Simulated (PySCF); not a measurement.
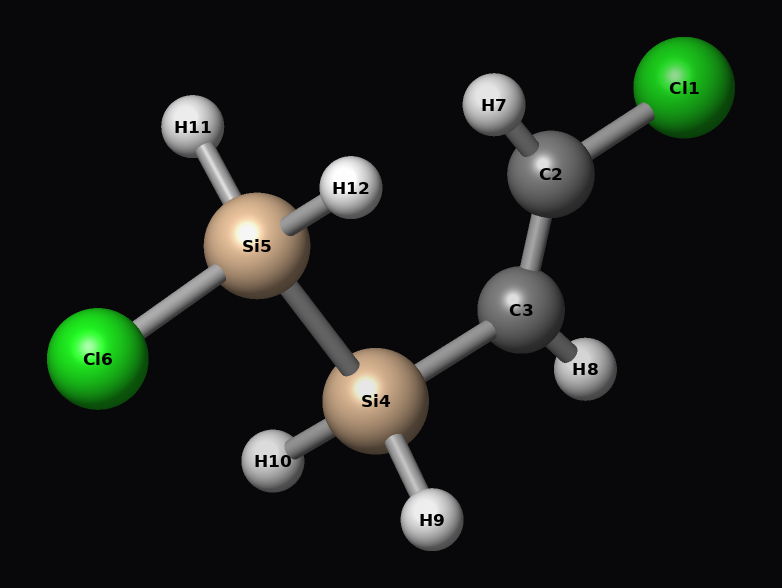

The computed structure is the end point of a PBE0-D3(BJ)/def2-SVP optimisation. No frequency run is at hand to confirm it as a minimum. Properties computed with delta-SCF UKS PBE, pcX-2 on the ionised atom, pcseg-1 elsewhere, spin-free X2C (PySCF 2.14.0).

Give the core-electron binding energies (to vacuum; p and d levels without spin–orbit splitting) of Cl1 1s, Cl1 2p, C2 1s, C3 1s, Si4 1s, Si4 2p, Si5 1s, Si5 2p, Cl6 1s, Cl6 2p.

| atom | level | binding energy (eV) |
| --- | --- | --- |
| Cl1 | 1s | 2824.6 |
| Cl1 | 2p | 206.0 |
| C2 | 1s | 291.4 |
| C3 | 1s | 289.7 |
| Si4 | 1s | 1843.2 |
| Si4 | 2p | 106.3 |
| Si5 | 1s | 1844.0 |
| Si5 | 2p | 107.1 |
| Cl6 | 1s | 2824.0 |
| Cl6 | 2p | 205.4 |

Cost: the PySCF run behind this (12 atoms in its input) needed 50 s (wall time) on one thread of Arm Neoverse V1, with a peak memory of 0.61 GiB. The host was shared with other jobs.
